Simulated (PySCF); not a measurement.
**What a change does: excited-state calculation on GeHF$_{3}$**

System: GeHF$_{3}$, SMILES [F][GeH]([F])[F].
Method of run A: TDDFT PBE0/aug-cc-pVTZ, vertical, gas phase, core orbitals frozen in the response (PySCF 2.14.0).

The geometry comes from this level: PBE0-D3(BJ)/def2-SVP. Text and figures count atoms from 1; the logs count them from 0 in places.

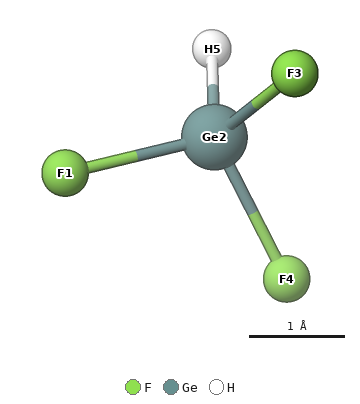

Figure 1. The structure (ball-and-stick view, seen at a tilt; atoms are numbered from 1 in the order of the input). Sticks mark near contacts.

## Input, run A
```
{"job": {"kind": "uv", "xc": "PBE0", "basis": "aug-cc-pVTZ"}, "charge": 0, "multiplicity": 1}
F      1.617165     0.398774    -0.521286
Ge     0.046809    -0.011726     0.026225
F     -0.967598     1.308540    -0.376874
F     -0.472886    -1.330291    -0.934860
H      0.019072    -0.335411     1.508058
```

The first line tells a small driver script what to run in PySCF; the rest is the geometry in Å.

Command:
```bash
OMP_NUM_THREADS=1 python <driver script> task.json out
```

Hardware: 1 CPU thread, shared host.

## Output (run A)
```
coarse grid: 25792 points
cycle   1  E = -2376.6912327952  dE = -2.988e-01  |g| = 1.076e+00  |ddm| = 4.424e+00
cycle   2  E = -2376.3788743139  dE =  3.124e-01  |g| = 1.841e+00  |ddm| = 2.594e+00
cycle   3  E = -2376.8640846239  dE = -4.852e-01  |g| = 8.749e-02  |ddm| = 1.640e+00
cycle   4  E = -2376.8648043929  dE = -7.198e-04  |g| = 3.319e-02  |ddm| = 1.537e-01
cycle   5  E = -2376.8649225721  dE = -1.182e-04  |g| = 1.748e-03  |ddm| = 4.045e-02
cycle   6  E = -2376.8649230046  dE = -4.326e-07  |g| = 5.062e-04  |ddm| = 2.267e-03
final grid: 53224 points
cycle   7  E = -2376.8649723465  dE = -4.238e-07  |g| = 6.083e-04  |ddm| = 2.678e-03
cycle   8  E = -2376.8649722656  dE =  8.089e-08  |g| = 9.635e-04  |ddm| = 1.506e-03
cycle   9  E = -2376.8649723971  dE = -1.315e-07  |g| = 6.056e-05  |ddm| = 9.267e-04
cycle  10  E = -2376.8649723976  dE = -4.311e-10  |g| = 9.878e-06  |ddm| = 9.233e-05
converged SCF energy = -2376.8649723976

Static polarisability (au): isotropic 28.460, principal 28.270 28.286 28.825

Singlet excitations
state   eV       nm        f      main configurations
  1   9.3933    132.0   0.00000   H-1->L 0.94
  2   9.4331    131.4   0.26005   H->L 0.94
  3   9.5600    129.7   0.00008   H-2->L 0.39, H-3->L 0.24, H->L+1 0.23
  4   9.5634    129.6   0.00014   H-3->L 0.39, H-2->L 0.24, H->L+2 0.23
  5   9.9687    124.4   0.00168   H-4->L 0.49, H->L+1 0.25
  6   9.9701    124.4   0.00065   H-5->L 0.51, H->L+2 0.23
  7  10.0656    123.2   0.16096   H->L+1 0.23, H-2->L 0.20, H->L+2 0.18
  8  10.0705    123.1   0.16100   H->L+2 0.23, H-3->L 0.20, H-5->L 0.18
  9  10.4511    118.6   0.00633   H->L+3 0.79
 10  10.4901    118.2   0.00979   H-1->L+1 0.72, H-1->L+2 0.10

Triplet excitations (Tamm-Dancoff, eV): 8.0459 8.9584 9.0279 9.0319
```

The input of run B differs as follows (lines with − go, lines with + come):
```diff
-"basis": "aug-cc-pVTZ"
+"basis": "def2-TZVP"
```

How does run B compare with run A?

The total energy of run B is 16.7 kcal/mol higher, which measures the change of settings and not a stability. The HOMO goes from −11.42 to −11.36 eV. The LUMO goes from −0.83 to −0.54 eV. The dipole moment goes from 2.51 to 2.47 D. The lowest excitation goes from 9.39 to 9.50 eV. The strongest computed line goes from 9.43 to 9.63 eV (the strongest in each run, whichever transition that is). Diffuse functions give room to the loosely bound empty orbitals, which lowers the LUMO. The number of SCF iterations is the same. The basis functions go from 220 to 147.

## Output (run B)
```
coarse grid: 25792 points
cycle   1  E = -2376.6522136457  dE = -2.981e-01  |g| = 1.175e+00  |ddm| = 1.902e+00
cycle   2  E = -2376.3188484581  dE =  3.334e-01  |g| = 1.976e+00  |ddm| = 1.431e+00
cycle   3  E = -2376.8373530052  dE = -5.185e-01  |g| = 1.029e-01  |ddm| = 8.995e-01
cycle   4  E = -2376.8381835306  dE = -8.305e-04  |g| = 4.467e-02  |ddm| = 5.849e-02
cycle   5  E = -2376.8383853355  dE = -2.018e-04  |g| = 2.250e-03  |ddm| = 1.703e-02
cycle   6  E = -2376.8383860458  dE = -7.102e-07  |g| = 4.718e-04  |ddm| = 1.414e-03
final grid: 53224 points
cycle   7  E = -2376.8383874458  dE = -3.758e-07  |g| = 4.485e-04  |ddm| = 9.093e-04
cycle   8  E = -2376.8383874128  dE =  3.299e-08  |g| = 6.589e-04  |ddm| = 5.215e-04
cycle   9  E = -2376.8383874756  dE = -6.271e-08  |g| = 6.714e-05  |ddm| = 2.954e-04
cycle  10  E = -2376.8383874762  dE = -6.280e-10  |g| = 9.592e-06  |ddm| = 4.421e-05
converged SCF energy = -2376.8383874762

Static polarisability (au): isotropic 25.220, principal 24.880 24.897 25.882

Singlet excitations
state   eV       nm        f      main configurations
  1   9.4993    130.5   0.00000   H-1->L 0.96
  2   9.6341    128.7   0.24773   H->L 0.92
  3   9.7025    127.8   0.00174   H-2->L 0.38, H-3->L 0.37, H->L+1 0.12
  4   9.7067    127.7   0.00206   H-3->L 0.38, H-2->L 0.37, H->L+2 0.12
  5  10.1117    122.6   0.01828   H-4->L 0.44, H-5->L 0.38
  6  10.1166    122.6   0.01697   H-5->L 0.44, H-4->L 0.37
  7  10.3837    119.4   0.11731   H->L+1 0.70, H-2->L 0.15
  8  10.3874    119.4   0.11654   H->L+2 0.70, H-3->L 0.15
  9  10.8036    114.8   0.01233   H-1->L+1 0.71, H-1->L+2 0.09
 10  10.8071    114.7   0.01227   H-1->L+2 0.72, H-1->L+1 0.09

Triplet excitations (Tamm-Dancoff, eV): 8.1104 9.0270 9.1457 9.1502
```

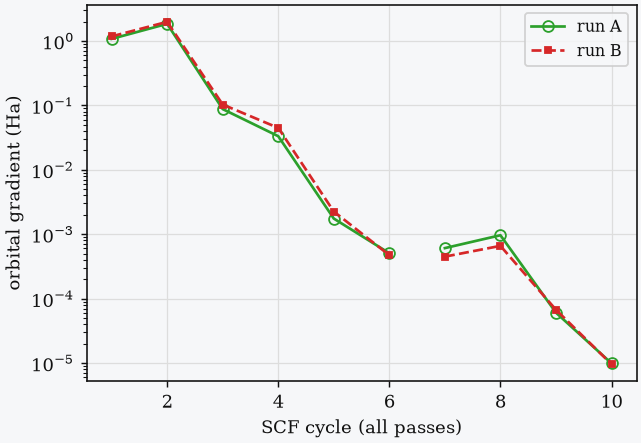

Figure 2. Convergence of the two runs: orbital gradient against the SCF cycle. A break in a curve parts two SCF passes (coarse and final grid). Run A takes 10 cycles in all, and run B takes 10.

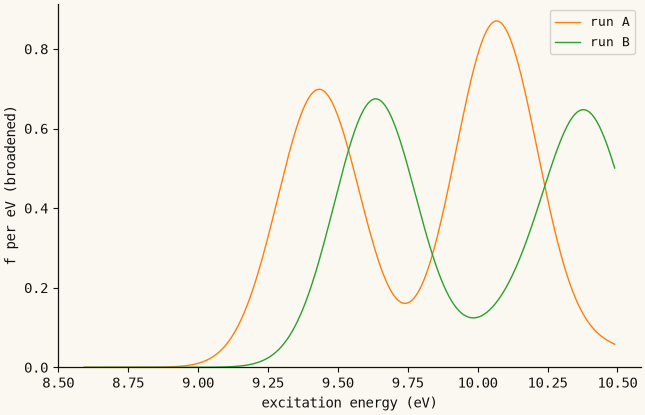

Figure 3. Absorption of the two runs from their computed states, each broadened by a Gaussian of 0.35 eV full width; the range ends where the shorter list of states ends.

## The two runs side by side

| quantity | run A | run B |
| --- | --- | --- |
| outcome | converged | converged |
| total energy (hartree) | −2376.864972 | −2376.838387 |
| HOMO (eV) | −11.42 | −11.36 |
| LUMO (eV) | −0.83 | −0.54 |
| dipole moment (D) | 2.51 | 2.47 |
| lowest excitation (eV) | 9.39 | 9.50 |
| SCF iterations | 10 | 10 |
| strongest computed line (eV) | 9.43 | 9.63 |
| basis functions | 220 | 147 |
| wall time (shared host) | 25 s | 18 s |

For both runs: Spin–orbit coupling is left out, which matters for the heavy atoms.

Hardware for the timed runs behind this: one thread of Arm Neoverse V1. The machines were shared with other jobs.
